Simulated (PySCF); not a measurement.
# C4H3NO3: NMR shielding calculation

The run: NMR shielding calculation of C4H3NO3. Method and program: GIAO LC-wPBE/pcSseg-1 NMR shielding, non-relativistic, IEF-PCM dichloromethane (PySCF 2.14.0).

The geometry comes from this level: GFN2-xTB. It belongs to a series of runs on one base structure; here: solvent dichloromethane; LC-wPBE/pcSseg-1. Figures and captions count atoms from 1; the log counts them from 0 in places.

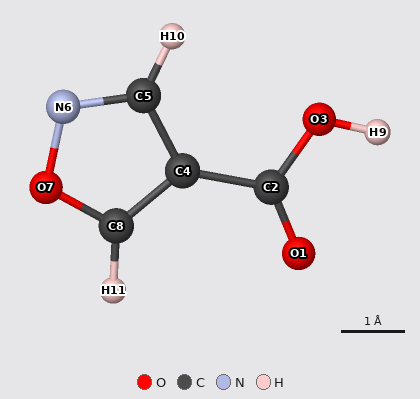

Figure 1. The structure (ball-and-stick view, seen at a tilt; atoms are numbered from 1 in the order of the input).

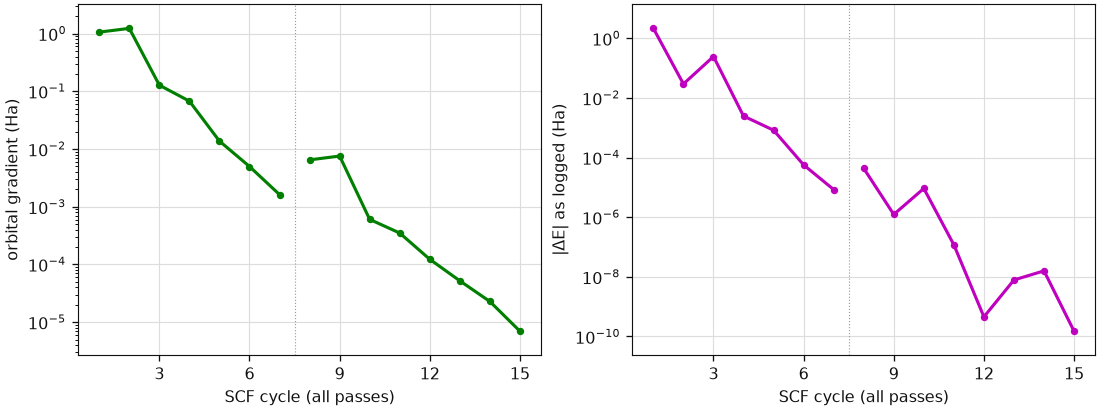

Figure 2. Convergence of the self-consistent field: orbital gradient and size of the energy change against the SCF cycle. The dotted line marks the change from a coarse to the final integration grid. The first 7 cycles use a coarse grid, the final grid takes over at cycle 8, and the field converges after 15 cycles in all.

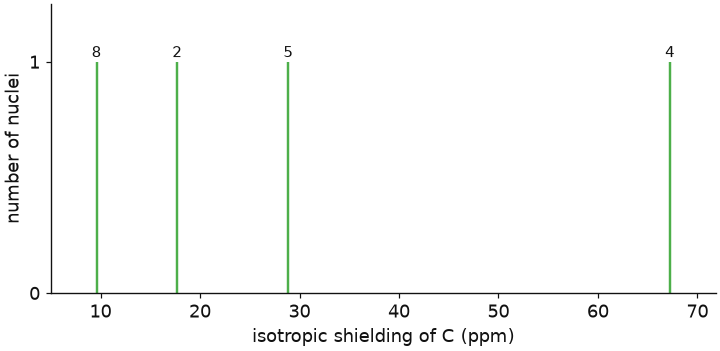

Figure 3. Isotropic shieldings of the carbon nuclei in this fixed geometry, labelled by atom number; shielding grows to the right, so chemical shift grows to the left. The least shielded is C8 (9.6 ppm), the most shielded C4 (67.2 ppm).

These pictures come from the run below.

Input:
```
{"job": {"kind": "nmr", "xc": "LC-wPBE", "basis": "pcSseg-1", "solvent": "dichloromethane", "pop": false}, "charge": 0, "multiplicity": 1}
O      2.022913    -0.827821    -0.805062
C      1.352025    -0.129075    -0.090655
O      1.873867     0.709553     0.812942
C     -0.113228    -0.089425    -0.100404
C     -1.000774     0.691666     0.691577
N     -2.234758     0.436018     0.378390
O     -2.220267    -0.496143    -0.603890
C     -0.969272    -0.813791    -0.894754
H      2.842503     0.660677     0.793308
H     -0.756920     1.404780     1.451503
H     -0.790663    -1.543770    -1.658918
```

The first line tells a small driver script what to run in PySCF; the rest is the geometry in Å.

Command:
```bash
OMP_NUM_THREADS=1 python <driver script> task.json out
```

Log:
```
coarse grid: 10528 points
cycle   1  E = -433.9989751516  dE =  2.157e+00  |g| = 1.059e+00  |ddm| = 3.324e+00
cycle   2  E = -433.9694787492  dE =  2.950e-02  |g| = 1.230e+00  |ddm| = 1.593e+00
cycle   3  E = -434.2150737334  dE = -2.456e-01  |g| = 1.276e-01  |ddm| = 8.762e-01
cycle   4  E = -434.2175433135  dE = -2.470e-03  |g| = 6.751e-02  |ddm| = 1.259e-01
cycle   5  E = -434.2183714833  dE = -8.282e-04  |g| = 1.372e-02  |ddm| = 6.101e-02
cycle   6  E = -434.2184283599  dE = -5.688e-05  |g| = 4.976e-03  |ddm| = 2.354e-02
cycle   7  E = -434.2184368207  dE = -8.461e-06  |g| = 1.622e-03  |ddm| = 7.928e-03
final grid: 105568 points
cycle   8  E = -434.3083900406  dE = -4.344e-05  |g| = 6.488e-03  |ddm| = 3.130e-02
cycle   9  E = -434.3083888032  dE =  1.237e-06  |g| = 7.548e-03  |ddm| = 8.964e-03
cycle  10  E = -434.3083980309  dE = -9.228e-06  |g| = 6.037e-04  |ddm| = 4.411e-03
cycle  11  E = -434.3083981497  dE = -1.188e-07  |g| = 3.501e-04  |ddm| = 7.612e-04
cycle  12  E = -434.3083981502  dE = -4.552e-10  |g| = 1.229e-04  |ddm| = 4.634e-04
cycle  13  E = -434.3083981580  dE = -7.852e-09  |g| = 5.204e-05  |ddm| = 1.920e-04
cycle  14  E = -434.3083981739  dE = -1.587e-08  |g| = 2.282e-05  |ddm| = 1.416e-04
cycle  15  E = -434.3083981740  dE = -1.502e-10  |g| = 6.977e-06  |ddm| = 2.422e-05
converged SCF energy = -434.3083981740

GIAO shielding tensors (ppm)
atom      isotropic    diamagn.    paramagn.     s11        s22        s33       span
  0 O      -59.147     404.151    -463.298   -271.533   -192.747    286.839    558.372
  1 C       17.721     244.320    -226.599    -83.739     54.815     82.087    165.826
  2 O      138.041     393.572    -255.530    -13.201    168.789    258.536    271.736
  3 C       67.250     259.223    -191.974     -1.385     71.499    131.636    133.021
  4 C       28.881     246.695    -217.814    -78.149     28.036    136.758    214.907
  5 N     -133.532     321.321    -454.853   -347.117   -119.078     65.598    412.714
  6 O      -50.092     397.026    -447.118   -166.875   -160.579    177.178    344.053
  7 C        9.609     251.272    -241.663    -87.401     -1.473    117.701    205.101
  8 H       24.302      28.597      -4.294     19.446     20.261     33.199     13.753
  9 H       22.804      29.068      -6.264     20.776     21.599     26.038      5.262
 10 H       22.226      29.541      -7.315     19.928     21.374     25.375      5.447
```

Summary:

```tsv
quantity	value
outcome	converged
total energy	−434.308398 hartree
HOMO	−10.92 eV
LUMO	0.95 eV
dipole moment	2.38 D
isotropic shielding, O	−59.1 to 138.0 ppm
isotropic shielding, C	9.6 to 67.2 ppm
isotropic shielding, N	−133.5 ppm
isotropic shielding, H	22.2 to 24.3 ppm
hardware	1 CPU thread, shared host
wall time	15 s
peak memory	0.75 GiB
```

Notes:

Settings chosen away from the usual ones: solvent dichloromethane; LC-wPBE/pcSseg-1.

Hardware: one thread of AMD EPYC 7B13. The machine was shared with other jobs.
